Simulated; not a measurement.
Molecular dynamics of CH$_{6}$ClNSi$_{2}$ (part 3 of 4)

Continued. System: CH$_{6}$ClNSi$_{2}$. Method: RKS r2SCAN-D4/STO-3G. It belongs to a series of runs on one base structure; here: dynamics from the start.

Geometry of the input (Å):
```
C  -1.7238  1.4768  0.4926
N  -1.4225  0.2096  0.4878
Si -0.1777  -0.3456  -0.7015
Si 1.6100  -1.2125  0.3871
Cl 0.4345  1.2377  -1.9881
H  -2.4822  1.8415  1.2142
H  -1.2937  2.2583  -0.1742
H  -0.8522  -1.3036  -1.5603
H  2.5503  -1.7481  -0.5706
H  2.2614  -0.1941  1.1775
H  1.1613  -2.2771  1.2561
```

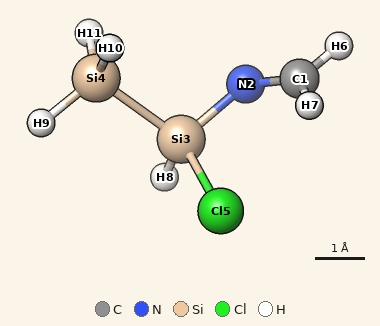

Fig. 1: The geometry at step 301 of the log (ball-and-stick view, seen on its broad side; atoms are numbered from 1 in the order of the input).

## Output, continued
```
md step   261: t =   130.50 fs  T =   196.7 K  F+E_penalty+E_count = -30549.65657286 eV  E_kin = 0.279651 eV  (12 SCF iters)
md step   262: t =   131.00 fs  T =   193.4 K  F+E_penalty+E_count = -30549.65751003 eV  E_kin = 0.275038 eV  (12 SCF iters)
md step   263: t =   131.50 fs  T =   191.9 K  F+E_penalty+E_count = -30549.65850399 eV  E_kin = 0.272879 eV  (12 SCF iters)
md step   264: t =   132.00 fs  T =   189.9 K  F+E_penalty+E_count = -30549.65919871 eV  E_kin = 0.270059 eV  (12 SCF iters)
md step   265: t =   132.50 fs  T =   194.1 K  F+E_penalty+E_count = -30549.65814377 eV  E_kin = 0.275954 eV  (12 SCF iters)
md step   266: t =   133.00 fs  T =   209.7 K  F+E_penalty+E_count = -30549.65444170 eV  E_kin = 0.298110 eV  (12 SCF iters)
md step   267: t =   133.50 fs  T =   223.3 K  F+E_penalty+E_count = -30549.64899212 eV  E_kin = 0.317518 eV  (12 SCF iters)
md step   268: t =   134.00 fs  T =   241.8 K  F+E_penalty+E_count = -30549.64213029 eV  E_kin = 0.343775 eV  (12 SCF iters)
md step   269: t =   134.50 fs  T =   235.7 K  F+E_penalty+E_count = -30549.63593571 eV  E_kin = 0.335165 eV  (12 SCF iters)
md step   270: t =   135.00 fs  T =   226.9 K  F+E_penalty+E_count = -30549.63494169 eV  E_kin = 0.322626 eV  (12 SCF iters)
md step   271: t =   135.50 fs  T =   230.0 K  F+E_penalty+E_count = -30549.63969071 eV  E_kin = 0.327094 eV  (12 SCF iters)
md step   272: t =   136.00 fs  T =   253.9 K  F+E_penalty+E_count = -30549.64898223 eV  E_kin = 0.361027 eV  (19 SCF iters)
md step   273: t =   136.50 fs  T =   260.1 K  F+E_penalty+E_count = -30549.66099254 eV  E_kin = 0.369820 eV  (19 SCF iters)
md step   274: t =   137.00 fs  T =   264.8 K  F+E_penalty+E_count = -30549.67320296 eV  E_kin = 0.376488 eV  (19 SCF iters)
md step   275: t =   137.50 fs  T =   275.6 K  F+E_penalty+E_count = -30549.68192340 eV  E_kin = 0.391866 eV  (19 SCF iters)
md step   276: t =   138.00 fs  T =   292.5 K  F+E_penalty+E_count = -30549.68648394 eV  E_kin = 0.415842 eV  (19 SCF iters)
md step   277: t =   138.50 fs  T =   288.2 K  F+E_penalty+E_count = -30549.68622718 eV  E_kin = 0.409745 eV  (19 SCF iters)
md step   278: t =   139.00 fs  T =   278.9 K  F+E_penalty+E_count = -30549.67797886 eV  E_kin = 0.396505 eV  (19 SCF iters)
md step   279: t =   139.50 fs  T =   257.3 K  F+E_penalty+E_count = -30549.66244338 eV  E_kin = 0.365819 eV  (19 SCF iters)
md step   280: t =   140.00 fs  T =   247.6 K  F+E_penalty+E_count = -30549.64199199 eV  E_kin = 0.352071 eV  (19 SCF iters)
md step   281: t =   140.50 fs  T =   243.6 K  F+E_penalty+E_count = -30549.61807798 eV  E_kin = 0.346298 eV  (19 SCF iters)
md step   282: t =   141.00 fs  T =   254.5 K  F+E_penalty+E_count = -30549.59276935 eV  E_kin = 0.361923 eV  (12 SCF iters)
md step   283: t =   141.50 fs  T =   241.0 K  F+E_penalty+E_count = -30549.56850478 eV  E_kin = 0.342609 eV  (12 SCF iters)
md step   284: t =   142.00 fs  T =   253.3 K  F+E_penalty+E_count = -30549.54986569 eV  E_kin = 0.360111 eV  (12 SCF iters)
md step   285: t =   142.50 fs  T =   229.8 K  F+E_penalty+E_count = -30549.53999258 eV  E_kin = 0.326724 eV  (12 SCF iters)
md step   286: t =   143.00 fs  T =   229.9 K  F+E_penalty+E_count = -30549.53931773 eV  E_kin = 0.326834 eV  (12 SCF iters)
md step   287: t =   143.50 fs  T =   249.3 K  F+E_penalty+E_count = -30549.54553021 eV  E_kin = 0.354451 eV  (12 SCF iters)
md step   288: t =   144.00 fs  T =   250.6 K  F+E_penalty+E_count = -30549.55487338 eV  E_kin = 0.356331 eV  (12 SCF iters)
md step   289: t =   144.50 fs  T =   266.9 K  F+E_penalty+E_count = -30549.56538555 eV  E_kin = 0.379486 eV  (12 SCF iters)
md step   290: t =   145.00 fs  T =   268.0 K  F+E_penalty+E_count = -30549.57477145 eV  E_kin = 0.381052 eV  (19 SCF iters)
md step   291: t =   145.50 fs  T =   307.9 K  F+E_penalty+E_count = -30549.58111057 eV  E_kin = 0.437815 eV  (19 SCF iters)
md step   292: t =   146.00 fs  T =   295.1 K  F+E_penalty+E_count = -30549.58274157 eV  E_kin = 0.419600 eV  (19 SCF iters)
md step   293: t =   146.50 fs  T =   300.4 K  F+E_penalty+E_count = -30549.57760810 eV  E_kin = 0.427138 eV  (19 SCF iters)
md step   294: t =   147.00 fs  T =   259.8 K  F+E_penalty+E_count = -30549.56393831 eV  E_kin = 0.369435 eV  (19 SCF iters)
md step   295: t =   147.50 fs  T =   249.7 K  F+E_penalty+E_count = -30549.54375958 eV  E_kin = 0.355044 eV  (19 SCF iters)
md step   296: t =   148.00 fs  T =   241.6 K  F+E_penalty+E_count = -30549.51786522 eV  E_kin = 0.343505 eV  (19 SCF iters)
md step   297: t =   148.50 fs  T =   226.7 K  F+E_penalty+E_count = -30549.48964479 eV  E_kin = 0.322322 eV  (19 SCF iters)
md step   298: t =   149.00 fs  T =   218.8 K  F+E_penalty+E_count = -30549.46300281 eV  E_kin = 0.311141 eV  (12 SCF iters)
md step   299: t =   149.50 fs  T =   222.3 K  F+E_penalty+E_count = -30549.44252312 eV  E_kin = 0.316119 eV  (12 SCF iters)
md step   300: t =   150.00 fs  T =   221.1 K  F+E_penalty+E_count = -30549.43185365 eV  E_kin = 0.314304 eV  (12 SCF iters)
md step   301: t =   150.50 fs  T =   249.6 K  F+E_penalty+E_count = -30549.43133771 eV  E_kin = 0.354946 eV  (12 SCF iters)
md step   302: t =   151.00 fs  T =   253.1 K  F+E_penalty+E_count = -30549.44079855 eV  E_kin = 0.359906 eV  (12 SCF iters)
md step   303: t =   151.50 fs  T =   283.9 K  F+E_penalty+E_count = -30549.46131576 eV  E_kin = 0.403653 eV  (19 SCF iters)
md step   304: t =   152.00 fs  T =   290.7 K  F+E_penalty+E_count = -30549.48841664 eV  E_kin = 0.413371 eV  (19 SCF iters)
md step   305: t =   152.50 fs  T =   331.7 K  F+E_penalty+E_count = -30549.51306378 eV  E_kin = 0.471634 eV  (19 SCF iters)
md step   306: t =   153.00 fs  T =   337.2 K  F+E_penalty+E_count = -30549.52999848 eV  E_kin = 0.479504 eV  (19 SCF iters)
md step   307: t =   153.50 fs  T =   336.3 K  F+E_penalty+E_count = -30549.54248247 eV  E_kin = 0.478213 eV  (19 SCF iters)
md step   308: t =   154.00 fs  T =   340.6 K  F+E_penalty+E_count = -30549.54966272 eV  E_kin = 0.484265 eV  (19 SCF iters)
md step   309: t =   154.50 fs  T =   350.4 K  F+E_penalty+E_count = -30549.55152982 eV  E_kin = 0.498206 eV  (19 SCF iters)
md step   310: t =   155.00 fs  T =   348.8 K  F+E_penalty+E_count = -30549.55041350 eV  E_kin = 0.495926 eV  (19 SCF iters)
md step   311: t =   155.50 fs  T =   343.0 K  F+E_penalty+E_count = -30549.54705124 eV  E_kin = 0.487698 eV  (19 SCF iters)
md step   312: t =   156.00 fs  T =   366.5 K  F+E_penalty+E_count = -30549.54196068 eV  E_kin = 0.521080 eV  (19 SCF iters)
md step   313: t =   156.50 fs  T =   341.7 K  F+E_penalty+E_count = -30549.53461466 eV  E_kin = 0.485880 eV  (19 SCF iters)
md step   314: t =   157.00 fs  T =   326.8 K  F+E_penalty+E_count = -30549.52769223 eV  E_kin = 0.464698 eV  (19 SCF iters)
md step   315: t =   157.50 fs  T =   310.1 K  F+E_penalty+E_count = -30549.52292848 eV  E_kin = 0.440987 eV  (19 SCF iters)
md step   316: t =   158.00 fs  T =   322.7 K  F+E_penalty+E_count = -30549.52291072 eV  E_kin = 0.458894 eV  (19 SCF iters)
md step   317: t =   158.50 fs  T =   313.7 K  F+E_penalty+E_count = -30549.52791492 eV  E_kin = 0.446022 eV  (19 SCF iters)
md step   318: t =   159.00 fs  T =   326.3 K  F+E_penalty+E_count = -30549.53597300 eV  E_kin = 0.463924 eV  (19 SCF iters)
md step   319: t =   159.50 fs  T =   334.0 K  F+E_penalty+E_count = -30549.54594594 eV  E_kin = 0.474923 eV  (19 SCF iters)
md step   320: t =   160.00 fs  T =   343.8 K  F+E_penalty+E_count = -30549.55671709 eV  E_kin = 0.488803 eV  (19 SCF iters)
md step   321: t =   160.50 fs  T =   348.9 K  F+E_penalty+E_count = -30549.56442925 eV  E_kin = 0.496109 eV  (19 SCF iters)
md step   322: t =   161.00 fs  T =   341.4 K  F+E_penalty+E_count = -30549.56548125 eV  E_kin = 0.485463 eV  (19 SCF iters)
md step   323: t =   161.50 fs  T =   354.8 K  F+E_penalty+E_count = -30549.55902578 eV  E_kin = 0.504510 eV  (19 SCF iters)
md step   324: t =   162.00 fs  T =   324.0 K  F+E_penalty+E_count = -30549.54664394 eV  E_kin = 0.460742 eV  (19 SCF iters)
md step   325: t =   162.50 fs  T =   268.6 K  F+E_penalty+E_count = -30549.53499099 eV  E_kin = 0.381966 eV  (19 SCF iters)
md step   326: t =   163.00 fs  T =   265.0 K  F+E_penalty+E_count = -30549.52965178 eV  E_kin = 0.376739 eV  (19 SCF iters)
md step   340: t =   170.00 fs  T =   350.1 K  F+E_penalty+E_count = -30549.46624215 eV  E_kin = 0.497752 eV  (12 SCF iters)
md step   341: t =   170.50 fs  T =   363.4 K  F+E_penalty+E_count = -30549.48331421 eV  E_kin = 0.516757 eV  (12 SCF iters)
md step   342: t =   171.00 fs  T =   400.7 K  F+E_penalty+E_count = -30549.51318179 eV  E_kin = 0.569804 eV  (13 SCF iters)
md step   343: t =   171.50 fs  T =   417.2 K  F+E_penalty+E_count = -30549.55072556 eV  E_kin = 0.593184 eV  (19 SCF iters)
md step   344: t =   172.00 fs  T =   467.3 K  F+E_penalty+E_count = -30549.58957285 eV  E_kin = 0.664374 eV  (19 SCF iters)
md step   345: t =   172.50 fs  T =   482.7 K  F+E_penalty+E_count = -30549.62380773 eV  E_kin = 0.686362 eV  (19 SCF iters)
md step   346: t =   173.00 fs  T =   501.2 K  F+E_penalty+E_count = -30549.65049485 eV  E_kin = 0.712640 eV  (19 SCF iters)
these checks for a lower state are left out or cut short: stability, starts, cluster_reference, orbital_swaps, neighbouring_geometries, increment
573 factors; integrals over basis functions are off by at most 1.1e-5 eV
mean field evaluation 2240: about -30549.6678 eV, gradient 9.6e-4 eV
mean field -30549.59264722 eV, -1122.6768225277 hartree, gradient 1.9e-6 eV, S^2 0.000000; 0 other end points of the search recorded, 0 dependent functions left out
the calculation of the forces begins
reference -30549.59265426 eV, -1122.6768227865 hartree; 32, 32 occupied and 11, 11 virtual orbitals, 573 factors
md step   347: t =   173.50 fs  T =   512.6 K  F+E_penalty+E_count = -30549.66664188 eV  E_kin = 0.728839 eV  (19 SCF iters)
```

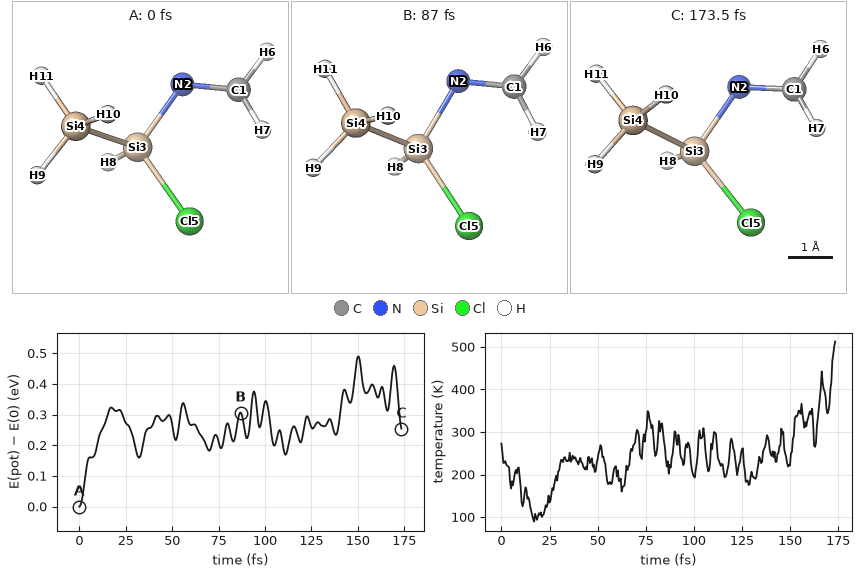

Fig. 2: Frames of the molecular dynamics (ball-and-stick, seen at a tilt) above the curves, on which the letters mark them. The trajectory kept here has 348 frames over 173.5 fs. The temperature starts at 273 K, ranges from 89 to 513 K and averages 273 K over the second half. The potential energy ends 0.254 eV above its first value. After an unweighted best fit of the last frame on the first, the root-mean-square displacement is 0.19 Å, and Cl5 has moved furthest (0.32 Å).

```
Total energy: -30549.66664892 eV, -1122.6795420400 hartree
Atom 0 at    -1.620564     1.382706     0.245050 Å, force     0.259868    -0.530202     0.097716 eV/Å
Atom 1 at    -1.502371     0.083406     0.089512 Å, force     1.028815     0.542563    -0.010459 eV/Å
Atom 2 at    -0.073690    -0.451653    -0.974040 Å, force    -1.314418    -0.043427     1.038936 eV/Å
Atom 3 at     1.464235    -1.422157     0.427393 Å, force     0.236159     0.709964     0.454598 eV/Å
Atom 4 at     0.516717     1.172563    -2.190479 Å, force     0.350992    -0.015598    -0.078710 eV/Å
Atom 5 at    -2.379335     1.720381     0.986738 Å, force     0.036489     0.296016    -0.438998 eV/Å
Atom 6 at    -0.989977     2.164094    -0.270449 Å, force    -0.467754    -0.249554     0.405112 eV/Å
Atom 7 at    -0.804953    -1.368709    -1.803831 Å, force     0.307961    -0.399537    -0.585658 eV/Å
Atom 8 at     2.666668    -1.899693    -0.199780 Å, force     0.126576     0.103256    -0.326465 eV/Å
Atom 9 at     1.833817    -0.502289     1.500745 Å, force    -0.050461    -0.007293    -0.487371 eV/Å
Atom 10 at     0.913966    -2.538709     1.129045 Å, force    -0.514227    -0.406187    -0.068699 eV/Å
Dipole moment:     0.169500    -0.259724     0.220743 e Å
Checks for a lower state left out: stability, starts, cluster_reference, orbital_swaps, neighbouring_geometries, increment
```

## Trajectory as extended XYZ (Å, eV, eV/Å), 19 of the 348 frames kept, from step=0 to step=347
```
11
Properties=species:S:1:pos:R:3:forces:R:3 step=0 time_fs=0.0 energy=-30549.92078 temperature=272.7
C    -1.7238    1.4768    0.4926   -0.0040  -0.0010   0.0071
N    -1.4225    0.2096    0.4878    0.0010   0.0123  -0.0013
Si   -0.1777   -0.3456   -0.7015   -0.0001  -0.0017  -0.0105
Si    1.6100   -1.2125    0.3871   -0.0018   0.0007  -0.0009
Cl    0.4345    1.2377   -1.9881   -0.0038  -0.0048   0.0052
H    -2.4822    1.8415    1.2142    0.0022  -0.0027  -0.0020
H    -1.2937    2.2583   -0.1742    0.0029  -0.0037  -0.0023
H    -0.8522   -1.3036   -1.5603    0.0034   0.0014   0.0030
H     2.5503   -1.7481   -0.5706    0.0017  -0.0002  -0.0033
H     2.2614   -0.1940    1.1775   -0.0003   0.0044   0.0039
H     1.1613   -2.2771    1.2561   -0.0012  -0.0048   0.0010
11
Properties=species:S:1:pos:R:3:forces:R:3 step=19 time_fs=9.5 energy=-30549.72292 temperature=194.3
C    -1.7336    1.4968    0.4944    0.5239  -1.9131  -0.2176
N    -1.4706    0.1908    0.4774   -0.2068   1.9739  -0.3622
Si   -0.1977   -0.3194   -0.7084    0.7708  -1.2630   0.5240
Si    1.6424   -1.2369    0.4092    0.0942  -0.3359  -0.6711
Cl    0.4348    1.2268   -2.0040   -0.0067   0.1585  -0.1053
H    -2.5903    1.8074    1.0803   -0.6462   0.3995   0.7692
H    -1.2237    2.3295   -0.0357    0.1576  -0.2306  -0.2596
H    -0.9087   -1.3173   -1.5245    0.3091   0.3796   0.1038
H     2.6682   -1.8623   -0.4562   -0.7563   0.4599   0.1889
H     2.3292   -0.2385    1.1844   -0.0421   0.2453   0.0864
H     1.2225   -2.2825    1.3211   -0.1976   0.1257  -0.0566
11
Properties=species:S:1:pos:R:3:forces:R:3 step=39 time_fs=19.5 energy=-30549.60944 temperature=109.1
C    -1.7611    1.4740    0.5253    0.4417   1.8038  -0.2496
N    -1.4912    0.2201    0.4452    0.0299  -1.3014  -0.3110
Si   -0.1943   -0.3102   -0.7172    0.9302  -0.9010   1.6094
Si    1.6677   -1.2502    0.4118   -1.0115   0.5517   0.6576
Cl    0.4269    1.2124   -2.0116    0.1954   0.5314  -0.3082
H    -2.6656    1.8512    1.0474    0.1267  -0.2770   0.3049
H    -1.1237    2.2947    0.0929   -0.4403  -0.1739  -0.0770
H    -0.9434   -1.2232   -1.5309   -0.0615  -0.3744  -0.3681
H     2.6520   -1.9038   -0.3739    0.3626  -0.0471  -0.8881
H     2.3462   -0.1912    1.1632   -0.3025  -0.3068  -0.2295
H     1.2822   -2.3093    1.3439   -0.2707   0.4947  -0.1403
11
Properties=species:S:1:pos:R:3:forces:R:3 step=58 time_fs=29.0 energy=-30549.69569 temperature=185.7
C    -1.7660    1.4922    0.5244   -0.0223  -1.5742   0.2464
N    -1.5226    0.1897    0.4005   -0.4094   1.7398   0.3555
Si   -0.1775   -0.3332   -0.6914   -0.0747  -0.6958  -0.5643
Si    1.6655   -1.2284    0.4062   -0.2086  -0.4398  -1.0241
Cl    0.4228    1.2007   -2.0330    0.2055   0.3119   0.1138
H    -2.6699    1.8049    1.1387    0.9422  -0.1621  -0.5420
H    -1.1366    2.3050    0.0818   -0.3787  -0.0317   0.0368
H    -0.9105   -1.2029   -1.6450    0.5415   0.0673   0.6657
H     2.6176   -1.9047   -0.4894   -0.4510   0.5912   0.1157
H     2.3327   -0.1951    1.1375    0.1712   0.2655   0.2000
H     1.2548   -2.2768    1.2915   -0.3156  -0.0722   0.3966
11
Properties=species:S:1:pos:R:3:forces:R:3 step=77 time_fs=38.5 energy=-30549.66317 temperature=239.6
C    -1.7597    1.4591    0.5076   -1.2015   0.6433   0.5813
N    -1.5761    0.1932    0.3819    1.6771  -1.6833  -0.5927
Si   -0.1591   -0.3776   -0.6732   -0.8016   1.6141  -0.7678
Si    1.6541   -1.2029    0.3851   -0.4187  -0.1536   0.7088
Cl    0.4232    1.2042   -2.0582   -0.0133  -0.3216   0.7174
H    -2.6060    1.7121    1.1660   -0.2417   0.5193   0.1730
H    -1.2889    2.3322    0.0339    0.6339   0.1345  -0.3606
H    -0.7810   -1.2188   -1.6628   -0.0717  -0.6567   0.1504
H     2.4819   -1.7496   -0.6526    0.2677  -0.1897  -0.0346
H     2.3744   -0.1920    1.1507   -0.2047  -0.2095  -0.2356
H     1.1556   -2.2470    1.2891    0.3747   0.3032  -0.3395
11
Properties=species:S:1:pos:R:3:forces:R:3 step=96 time_fs=48.0 energy=-30549.62250 temperature=223.5
C    -1.8067    1.4464    0.5185    1.2806  -0.6489  -2.1728
N    -1.5314    0.1581    0.3317   -0.5210   2.0129   1.1885
Si   -0.1735   -0.3678   -0.6988    0.0186   0.7012  -1.0612
Si    1.6449   -1.1864    0.3589   -0.4804  -0.3934  -0.8074
Cl    0.4246    1.1982   -2.0719   -0.1039  -0.3221   0.3897
H    -2.5794    1.7638    1.2165   -0.6856  -0.2021   0.6537
H    -1.4094    2.3506   -0.0905   -0.0441  -1.3814   0.7639
H    -0.7077   -1.3907   -1.5868   -0.0735   0.0430   0.1434
H     2.4023   -1.6726   -0.8079   -0.0930  -0.1206   0.8684
H     2.3954   -0.2040    1.0714    0.2273   0.2934   0.2638
H     1.1238   -2.2131    1.2536    0.4752   0.0180  -0.2301
```

Timing: the r2SCAN-D4/STO-3G dynamics run behind this (11 atoms in its input) took 14 min of wall time on one thread of Intel Xeon at 2.7 GHz, with a peak memory of 0.11 GiB. Command: `dft run input.yaml --threads 1 --pin off --max-ram 2048MiB --backend cpu --events-out ev --progress --plain --runs-dir out`. The host was shared with other jobs. The program was a development build.
